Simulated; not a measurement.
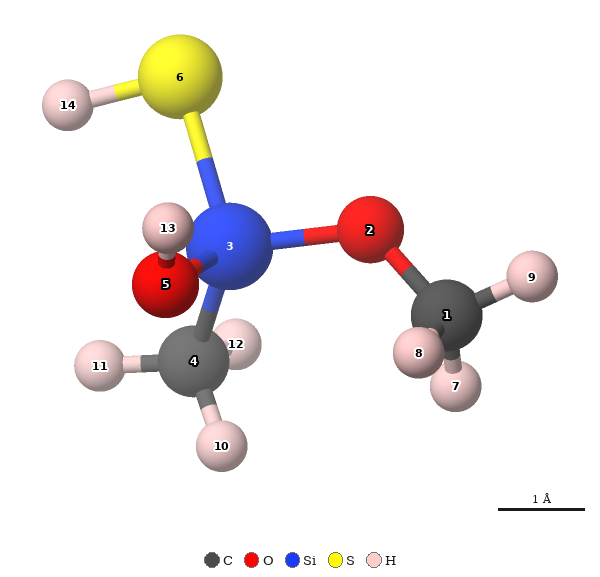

Fig. 1: The input geometry (ball-and-stick view, seen at a tilt; atoms are numbered from 1 in the order of the input). Bond lengths as drawn: C–H 1.10 to 1.11 Å, C–O 1.41 Å, C–Si 1.86 Å, H–O 0.97 Å, H–S 1.35 Å, O–Si 1.66 to 1.67 Å and S–Si 2.15 Å.

## Nudged elastic band, with input and output: C2H8O2SSi

System: C2H8O2SSi.
Method: RKS B3LYP-D4/def2-SVP.

One setting was made poor on purpose. It belongs to a series of runs on one base structure; here: band between the two ends. Figures and captions count atoms from 1; the log counts them from 0 in places.

## Input
```yaml
crystal:
  periodic: [false, false, false]
  atoms:
    - { symbol: C, position_ang: [-1.887475, 0.839417, -0.709278] }
    - { symbol: O, position_ang: [-0.972208, 0.879089, 0.362854] }
    - { symbol: Si, position_ang: [0.534858, 0.180291, 0.360816] }
    - { symbol: C, position_ang: [0.475007, -1.662272, 0.104987] }
    - { symbol: O, position_ang: [1.485675, 0.77628, -0.871271] }
    - { symbol: S, position_ang: [1.261038, 0.759137, 2.30272] }
    - { symbol: H, position_ang: [-2.26992, -0.182855, -0.888526] }
    - { symbol: H, position_ang: [-1.436815, 1.205753, -1.649853] }
    - { symbol: H, position_ang: [-2.745532, 1.484266, -0.463755] }
    - { symbol: H, position_ang: [0.082791, -1.905651, -0.896183] }
    - { symbol: H, position_ang: [1.479776, -2.105884, 0.186601] }
    - { symbol: H, position_ang: [-0.172813, -2.131671, 0.86106] }
    - { symbol: H, position_ang: [1.708214, 1.714008, -0.813518] }
    - { symbol: H, position_ang: [2.444503, 0.120992, 2.142247] }
basis:
  gaussian: { orbitals: def2-SVP }
hamiltonian:
  xc: b3lyp
  dispersion: d4
neb:
  order_check: false
  images: 9
  f_tol: 0.03
  max_iterations: 41
  initial_path: linear
  final_atoms:
    - { symbol: C, position_ang: [-1.77185047, 0.85471445, -0.49478047] }
    - { symbol: O, position_ang: [-0.72408808, 0.83737215, 0.45170286] }
    - { symbol: Si, position_ang: [0.7325834, 0.05459112, 0.23879068] }
    - { symbol: C, position_ang: [0.51734574, -1.76686167, -0.07115936] }
    - { symbol: O, position_ang: [1.55850943, 0.63998419, -1.08327478] }
    - { symbol: S, position_ang: [1.79305803, 0.4918837, 2.06572869] }
    - { symbol: H, position_ang: [-2.23511298, -0.1428649, -0.61401273] }
    - { symbol: H, position_ang: [-1.42373751, 1.19291665, -1.4881364] }
    - { symbol: H, position_ang: [-2.55018998, 1.55157545, -0.146184] }
    - { symbol: H, position_ang: [0.03530958, -1.94480411, -1.04631202] }
    - { symbol: H, position_ang: [1.49363035, -2.27647508, -0.08062708] }
    - { symbol: H, position_ang: [-0.1013967, -2.22252048, 0.71713845] }
    - { symbol: H, position_ang: [1.92370823, 1.52891829, -0.99122982] }
    - { symbol: H, position_ang: [0.73932994, 1.17247023, 2.57125698] }
```

Run as:
```bash
dft run input.yaml --threads 2 --pin off --max-ram 3072MiB --backend cpu --events-out ev --progress --plain --runs-dir out
```

## Output
```
Engine: dft, x86_64-unknown-linux-gnu
Functional definition: B3LYP
  parameter a0 = 0.2
  parameter ax = 0.72
  parameter ac = 0.81
  exchange = (1 - a0 - ax)*slater_x + ax*b88_x + a0*exact_x
  correlation = (1 - ac)*vwn_rpa_c + ac*lyp_c
1389 factors; integrals over basis functions are off by at most 3.8e-4 eV
mean field evaluation 1: about -24993.3634 eV, gradient 7.7e1 eV
mean field evaluation 2: about -24981.8184 eV, gradient 1.1e2 eV
mean field evaluation 4: about -25005.2933 eV, gradient 3.7e0 eV
mean field evaluation 8: about -25005.3358 eV, gradient 5.3e-2 eV
mean field evaluation 16: about -25005.3358 eV, gradient 3.0e-5 eV
mean field -25005.33578805 eV, -918.9291409856 hartree, gradient 3.0e-5 eV, S^2 0.000000; 0 other end points of the search recorded, 0 dependent functions left out
the calculation of the forces begins
reference -25005.33605071 eV, -918.9291506379 hartree; 33, 33 occupied and 99, 99 virtual orbitals, 1389 factors
1389 factors; integrals over basis functions are off by at most 3.6e-4 eV
mean field evaluation 32: about -25005.3325 eV, gradient 2.9e-5 eV
mean field -25005.33247779 eV, -918.9290193359 hartree, gradient 2.9e-5 eV, S^2 0.000000; 0 other end points of the search recorded, 0 dependent functions left out
[... from here on the field's lines of each further geometry are left out, up to the last ...]
NEB iter   1: max|band force component| = 8.873e-1 eV/Å  barrier→ = 0.2222 eV  barrier← = 0.2186 eV  Δτ_max = 0.1990 Å  (293 SCF iters)
NEB iter   2: max|band force component| = 3.263e-1 eV/Å  barrier→ = 0.1047 eV  barrier← = 0.1011 eV  CI = image 4  Δτ_max = 0.1039 Å  (253 SCF iters)
NEB iter   3: max|band force component| = 2.292e-1 eV/Å  barrier→ = 0.0924 eV  barrier← = 0.0888 eV  CI = image 4  Δτ_max = 0.0487 Å  (239 SCF iters)
NEB iter   4: max|band force component| = 5.566e-2 eV/Å  barrier→ = 0.0905 eV  barrier← = 0.0870 eV  CI = image 4  Δτ_max = 0.0328 Å  (236 SCF iters)
NEB iter   5: max|band force component| = 4.883e-2 eV/Å  barrier→ = 0.0896 eV  barrier← = 0.0860 eV  CI = image 4  Δτ_max = 0.0292 Å  (236 SCF iters)
the calculation of the forces begins
reference -25005.32888217 eV, -918.9288871989 hartree; 33, 33 occupied and 99, 99 virtual orbitals, 1389 factors
1389 factors; integrals over basis functions are off by at most 3.9e-4 eV
mean field -25005.24544022 eV, -918.9258207641 hartree, gradient 7.7e-5 eV, S^2 0.000000; 1 other end points of the search recorded, 0 dependent functions left out
the calculation of the forces begins
reference -25005.24570263 eV, -918.9258304074 hartree; 33, 33 occupied and 99, 99 virtual orbitals, 1389 factors
NEB iter   6: max|band force component| = 2.230e-2 eV/Å  barrier→ = 0.0893 eV  barrier← = 0.0857 eV  CI = image 4  Δτ_max = 0.0000 Å  (490 SCF iters)
```

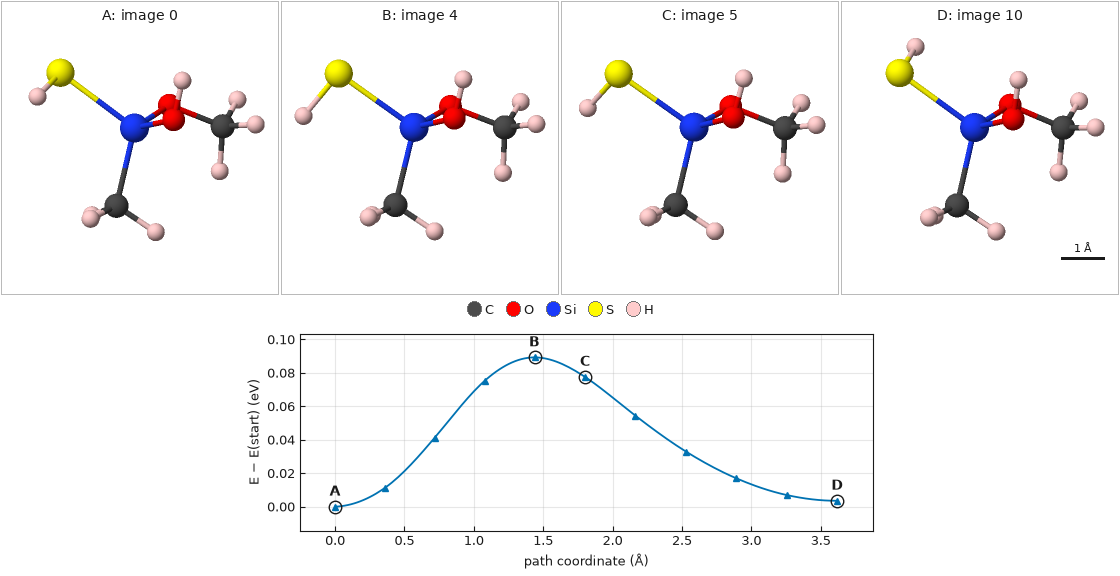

Fig. 2: Images of the last band (counted from 0; ball-and-stick, seen at a tilt) above the energy along the path; the line is a cubic interpolation that uses the forces. The highest image is number 4, 0.089 eV above the start and 0.086 eV above the end (the climbing image); the end lies 0.004 eV above the start. The path is 3.62 Å long. The band converged in 6 iterations.

```
Total energy: -25005.80007835 eV, -918.9462033393 hartree
Atom 0 at    -1.949544     0.703302    -0.555373 Å, force    -0.001700     0.000926    -0.012090 eV/Å
Atom 1 at    -0.960410     0.795292     0.446295 Å, force    -0.011504     0.000657     0.012533 eV/Å
Atom 2 at     0.614489     0.285670     0.277073 Å, force     0.008472     0.000031    -0.001040 eV/Å
Atom 3 at     0.723853    -1.549505    -0.021533 Å, force     0.004219     0.009177    -0.011728 eV/Å
Atom 4 at     1.306709     1.028365    -1.043102 Å, force     0.001571    -0.007620    -0.002887 eV/Å
Atom 5 at     1.620604     0.869132     2.094310 Å, force     0.000884    -0.015931     0.008519 eV/Å
Atom 6 at    -2.229634    -0.346852    -0.762818 Å, force    -0.001081     0.002602     0.002370 eV/Å
Atom 7 at    -1.617948     1.161183    -1.505261 Å, force     0.000506    -0.000888     0.000102 eV/Å
Atom 8 at    -2.851777     1.232797    -0.211368 Å, force     0.000472     0.002969    -0.000121 eV/Å
Atom 9 at     0.254254    -1.807575    -0.984923 Å, force     0.002203     0.003561     0.004934 eV/Å
Atom 10 at     1.772927    -1.880473    -0.057978 Å, force     0.003225    -0.008024    -0.000841 eV/Å
Atom 11 at     0.204351    -2.107832     0.772819 Å, force    -0.001267    -0.004692     0.003949 eV/Å
Atom 12 at     1.452813     1.980631    -0.999085 Å, force    -0.006191    -0.000232     0.001180 eV/Å
Atom 13 at     1.646411    -0.393236     2.579844 Å, force     0.000190     0.017463    -0.004881 eV/Å
Dipole moment:    -0.152660    -0.157818    -0.225083 e Å
this run last wrote the band of iteration 6 to [file]
```

## The last band as extended XYZ (Å, eV, eV/Å)
```
14
Properties=species:S:1:pos:R:3:forces:R:3 image=0 energy=-25005.88909
C    -1.8875    0.8394   -0.7093   -0.0144   0.0088  -0.0035
O    -0.9722    0.8791    0.3629    0.0087  -0.0069  -0.0017
Si    0.5349    0.1803    0.3608    0.0142   0.0076   0.0129
C     0.4750   -1.6623    0.1050   -0.0055  -0.0061  -0.0056
O     1.4857    0.7763   -0.8713   -0.0042  -0.0077  -0.0042
S     1.2610    0.7591    2.3027   -0.0025   0.0042   0.0027
H    -2.2699   -0.1829   -0.8885    0.0019  -0.0030   0.0043
H    -1.4368    1.2058   -1.6499    0.0020  -0.0011  -0.0001
H    -2.7455    1.4843   -0.4638   -0.0034   0.0014  -0.0030
H     0.0828   -1.9057   -0.8962    0.0019  -0.0014   0.0041
H     1.4798   -2.1059    0.1866   -0.0003   0.0015  -0.0013
H    -0.1728   -2.1317    0.8611   -0.0015  -0.0030  -0.0062
H     1.7082    1.7140   -0.8135    0.0023   0.0034   0.0034
H     2.4445    0.1210    2.1422    0.0008   0.0023  -0.0017
14
Properties=species:S:1:pos:R:3:forces:R:3 image=1 energy=-25005.87782
C    -1.9151    0.8179   -0.6837   -0.0017   0.0015  -0.0078
O    -0.9838    0.8694    0.3739   -0.0155  -0.0040   0.0038
Si    0.5421    0.2139    0.3438    0.0095  -0.0007   0.0014
C     0.5546   -1.6295    0.0831   -0.0029   0.0032  -0.0027
O     1.4337    0.8445   -0.9158    0.0038  -0.0127   0.0128
S     1.2798    0.7859    2.2839   -0.0114  -0.0144   0.0037
H    -2.2694   -0.2137   -0.8680   -0.0027   0.0039  -0.0031
H    -1.4914    1.2078   -1.6273    0.0041   0.0007   0.0003
H    -2.7881    1.4332   -0.4156    0.0013   0.0038  -0.0024
H     0.1272   -1.8864   -0.8999   -0.0016  -0.0021  -0.0008
H     1.5846   -2.0192    0.1081   -0.0031  -0.0083   0.0004
H    -0.0298   -2.1367    0.8654   -0.0079  -0.0051  -0.0022
H     1.6415    1.7858   -0.8655   -0.0023  -0.0019   0.0166
H     2.3012   -0.1018    2.2464    0.0304   0.0362  -0.0201
14
Properties=species:S:1:pos:R:3:forces:R:3 image=3 energy=-25005.81383
C    -1.9463    0.7434   -0.6023   -0.0044   0.0052  -0.0153
O    -0.9776    0.8262    0.4189   -0.0214  -0.0001   0.0021
Si    0.5858    0.2729    0.3010   -0.0003   0.0007   0.0071
C     0.6797   -1.5667    0.0237    0.0005   0.0072  -0.0061
O     1.3347    0.9714   -1.0138    0.0004  -0.0099   0.0062
S     1.4797    0.8687    2.1721   -0.0218  -0.0141   0.0198
H    -2.2440   -0.3035   -0.8011   -0.0040   0.0047  -0.0041
H    -1.5857    1.1817   -1.5507    0.0010   0.0012  -0.0044
H    -2.8437    1.2956   -0.2825   -0.0030   0.0054  -0.0082
H     0.2212   -1.8253   -0.9450    0.0009   0.0018   0.0085
H     1.7258   -1.9093   -0.0020    0.0009  -0.0053   0.0049
H     0.1464   -2.1143    0.8157   -0.0040  -0.0054   0.0066
H     1.5219    1.9167   -0.9692    0.0002  -0.0055   0.0110
H     1.8891   -0.3866    2.4640    0.0551   0.0141  -0.0280
14
Properties=species:S:1:pos:R:3:forces:R:3 image=4 energy=-25005.79982
C    -1.9495    0.7033   -0.5554   -0.0017   0.0009  -0.0121
O    -0.9604    0.7953    0.4463   -0.0115   0.0007   0.0125
Si    0.6145    0.2857    0.2771    0.0085   0.0000  -0.0010
C     0.7239   -1.5495   -0.0215    0.0042   0.0092  -0.0117
O     1.3067    1.0284   -1.0431    0.0016  -0.0076  -0.0029
S     1.6206    0.8691    2.0943    0.0009  -0.0159   0.0085
H    -2.2296   -0.3469   -0.7628   -0.0011   0.0026   0.0024
H    -1.6179    1.1612   -1.5053    0.0005  -0.0009   0.0001
H    -2.8518    1.2328   -0.2114    0.0005   0.0030  -0.0001
H     0.2543   -1.8076   -0.9849    0.0022   0.0036   0.0049
H     1.7729   -1.8805   -0.0580    0.0032  -0.0080  -0.0008
H     0.2044   -2.1078    0.7728   -0.0013  -0.0047   0.0039
H     1.4528    1.9806   -0.9991   -0.0062  -0.0002   0.0012
H     1.6464   -0.3932    2.5798    0.0002   0.0175  -0.0049
14
Properties=species:S:1:pos:R:3:forces:R:3 image=6 energy=-25005.83469
C    -1.9444    0.6166   -0.4484    0.0061  -0.0069   0.0049
O    -0.9055    0.7345    0.5006   -0.0059   0.0078   0.0065
Si    0.6730    0.2777    0.2327    0.0131  -0.0012   0.0011
C     0.7897   -1.5394   -0.1531    0.0002   0.0064  -0.0277
O     1.3145    1.1040   -1.0609    0.0216  -0.0075  -0.0054
S     1.7938    0.8133    1.9913    0.0060  -0.0264  -0.0031
H    -2.1931   -0.4402   -0.6614   -0.0005  -0.0011   0.0061
H    -1.6835    1.1041   -1.4057   -0.0002  -0.0025   0.0036
H    -2.8474    1.1040   -0.0486    0.0045  -0.0001   0.0089
H     0.2802   -1.7739   -1.1020   -0.0009  -0.0041  -0.0016
H     1.8412   -1.8513   -0.2402    0.0028  -0.0058  -0.0101
H     0.3168   -2.1331    0.6454    0.0028  -0.0016  -0.0015
H     1.3611    2.0654   -0.9958   -0.0154   0.0000   0.0061
H     1.1907   -0.1108    2.7751   -0.0342   0.0429   0.0121
14
Properties=species:S:1:pos:R:3:forces:R:3 image=7 energy=-25005.85610
C    -1.9464    0.5643   -0.3899    0.0049  -0.0078   0.0093
O    -0.8837    0.6993    0.5305   -0.0024   0.0072   0.0001
Si    0.6936    0.2680    0.2159    0.0124   0.0025   0.0049
C     0.8198   -1.5348   -0.2279   -0.0014   0.0056  -0.0213
O     1.3182    1.1302   -1.0620    0.0182  -0.0094  -0.0110
S     1.8248    0.7830    1.9738   -0.0071  -0.0217   0.0049
H    -2.1798   -0.4963   -0.6004   -0.0012  -0.0012   0.0052
H    -1.7224    1.0613   -1.3515   -0.0007  -0.0017   0.0033
H    -2.8470    1.0323    0.0374    0.0035  -0.0005   0.0082
H     0.2916   -1.7506   -1.1709   -0.0012  -0.0032  -0.0027
H     1.8731   -1.8305   -0.3471    0.0019  -0.0045  -0.0103
H     0.3755   -2.1558    0.5661    0.0033  -0.0024  -0.0026
H     1.3627    2.0891   -0.9631   -0.0083  -0.0022   0.0114
H     1.0072    0.1116    2.8180   -0.0219   0.0392   0.0006
14
Properties=species:S:1:pos:R:3:forces:R:3 image=9 energy=-25005.88214
C    -1.9608    0.4510   -0.2660   -0.0003  -0.0078   0.0071
O    -0.8579    0.5991    0.6036    0.0039   0.0036  -0.0087
Si    0.7181    0.2413    0.1953    0.0044   0.0084   0.0114
C     0.8965   -1.5217   -0.3718    0.0011   0.0026  -0.0002
O     1.2729    1.1840   -1.0584    0.0025  -0.0037  -0.0055
S     1.8302    0.6977    1.9858   -0.0121  -0.0096   0.0007
H    -2.1676   -0.6117   -0.4924   -0.0017   0.0000   0.0010
H    -1.8041    0.9812   -1.2231    0.0003   0.0008   0.0012
H    -2.8532    0.8751    0.2200    0.0015   0.0003   0.0040
H     0.3572   -1.6916   -1.3178    0.0001  -0.0011  -0.0026
H     1.9567   -1.7698   -0.5350    0.0010  -0.0011  -0.0055
H     0.4964   -2.2101    0.3888    0.0000  -0.0039  -0.0039
H     1.3729    2.1253   -0.8685    0.0009  -0.0029   0.0062
H     0.7297    0.6212    2.7684   -0.0015   0.0144  -0.0052
14
Properties=species:S:1:pos:R:3:forces:R:3 image=10 energy=-25005.88555
C    -1.7776    0.7768   -0.5927   -0.0018  -0.0049  -0.0070
O    -0.7836    0.8048    0.4098   -0.0003  -0.0009  -0.0004
Si    0.7153    0.0864    0.2785    0.0043   0.0038  -0.0059
C     0.5971   -1.7425   -0.0393   -0.0016  -0.0007   0.0010
O     1.5862    0.7080   -0.9974   -0.0017   0.0014   0.0012
S     1.6539    0.5687    2.1600   -0.0058  -0.0006  -0.0019
H    -2.1897   -0.2399   -0.7353    0.0042   0.0109   0.0018
H    -1.3906    1.1304   -1.5662   -0.0034  -0.0032   0.0100
H    -2.6035    1.4389   -0.2887    0.0039  -0.0033  -0.0019
H     0.1775   -1.9408   -1.0391    0.0007  -0.0001   0.0025
H     1.5937   -2.2090    0.0057   -0.0009  -0.0001  -0.0003
H    -0.0435   -2.2251    0.7148    0.0009  -0.0003  -0.0013
H     1.9067    1.6120   -0.8871    0.0001  -0.0021  -0.0002
H     0.5454    1.2024    2.6057    0.0014   0.0002   0.0025
```

## Summary

```tsv
quantity	value
outcome	converged
highest image above the start	0.089 eV
highest image above the end	0.086 eV
hardware	2 threads of Intel Xeon @ 2.90GHz (Ice Lake), 16 GiB of memory available, shared host
wall time	3.7 min (CPU time 7.2 min)
peak memory	0.36 GiB
```

## Notes

A deliberately poor setting: straight start. Whether the highest image is a saddle point, and of what order, was not checked.
